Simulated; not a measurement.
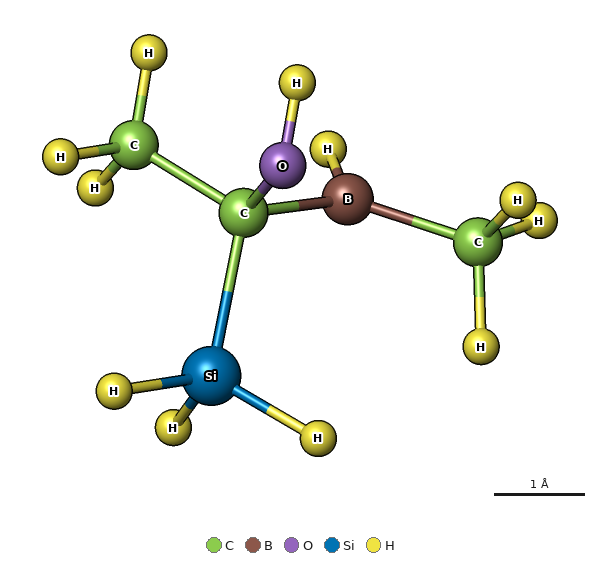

Figure 1. The input geometry (ball-and-stick view, seen at a tilt).

## Geometry relaxation of C₃H₁₁BOSi

C₃H₁₁BOSi, set up with UKS BHLYP/STO-3G.

It belongs to a series of runs on one base structure; here: start relaxed.

## Input
```yaml
crystal:
  periodic: [false, false, false]
  atoms:
    - { symbol: C, position_ang: [1.2591, 1.9051, -0.0707] }
    - { symbol: B, position_ang: [1.1075, 0.3592, -0.0582] }
    - { symbol: C, position_ang: [-0.3245, -0.393, -0.2963] }
    - { symbol: C, position_ang: [-0.0044, -1.9026, -0.387] }
    - { symbol: O, position_ang: [-0.9232, 0.0786, -1.4598] }
    - { symbol: Si, position_ang: [-1.4117, -0.0172, 1.181] }
    - { symbol: H, position_ang: [2.2987, 2.2584, 0.0249] }
    - { symbol: H, position_ang: [0.851, 2.3507, -1.051] }
    - { symbol: H, position_ang: [0.6306, 2.3962, 0.7991] }
    - { symbol: H, position_ang: [2.1106, -0.2651, 0.0627] }
    - { symbol: H, position_ang: [0.364, -2.315, 0.5707] }
    - { symbol: H, position_ang: [-1.0294, -2.419, -0.5399] }
    - { symbol: H, position_ang: [0.5463, -2.1313, -1.2488] }
    - { symbol: H, position_ang: [-0.3793, -0.1307, -2.2052] }
    - { symbol: H, position_ang: [-0.7551, -0.4772, 2.4298] }
    - { symbol: H, position_ang: [-2.6691, -0.7328, 1.0411] }
    - { symbol: H, position_ang: [-1.6899, 1.4354, 1.2478] }
magnetization:
  spin_polarized: true
basis:
  gaussian: { orbitals: STO-3G }
hamiltonian:
  xc: bhlyp
relax:
  f_tol: 0.02
  max_steps: 40
```

Run on 1 thread of Arm Neoverse N1, 24 GiB of memory available, shared host.

Command:
```bash
dft run input.yaml --threads 1 --pin off --max-ram 2048MiB --backend cpu --events-out ev --progress --plain --runs-dir out
```

## Log
```
Error: YAML parse error: error: line 26 column 7: hamiltonian.xc: unknown variant `bhlyp`, expected one of `lda`, `lda-pw`, `pw92`, `pbe`, `pbesol`, `rpbe`, `revpbe`, `blyp`, `pbe0`, `revpbe0`, `b3lyp`, `b3lyp5`, `hse06`, `wpbeh`, `hiss`, `lc_wpbe`, `cam_b3lyp`, `hf`, `r2scan`, `r2scanh`, `r2scan0`, `r2scan50`
  --> <input>:26:7
   |
24 |   gaussian: { orbitals: STO-3G }
25 | hamiltonian:
26 |   xc: bhlyp
   |       ^ hamiltonian.xc: unknown variant `bhlyp`, expected one of `lda`, `lda-pw`, `pw92`, `pbe`, `pbesol`, `rpbe`, `revpbe`, `blyp`, `pbe0`, `revpbe0`, `b3lyp`, `b3lyp5`, `hse06`, `wpbeh`, `hiss`, `lc_wpbe`, `cam_b3lyp`, `hf`, `r2scan`, `r2scanh`, `r2scan0`, `r2scan50`
27 | relax:
28 |   f_tol: 0.02
   |
```

## Outcome

```json
{"quantity": "outcome", "value": "refused by the program"}
```

## What went wrong

The program refused the input: “YAML parse error: error: line 26 column 7: hamiltonian.xc: unknown variant `bhlyp`, expected one of `lda`, `lda-pw`, `pw92`, `pbe`, `pbesol`, `rpbe`, `revpbe`, `blyp`, `pbe0`, `revpbe0`, `b3lyp`, `b3lyp5`, `hse06`, `wpbeh`, `hiss`, `lc_wpbe`, `cam_b3lyp`, `hf`, `r2scan`, `r2scanh`, `r2scan0`, `r2scan50` --> …”

Run time: the BHLYP/STO-3G relaxation behind this (17 atoms in its input) lasted 0.01 s of wall time on one thread of Arm Neoverse N1. The machine was shared with other jobs. The program was a development build.
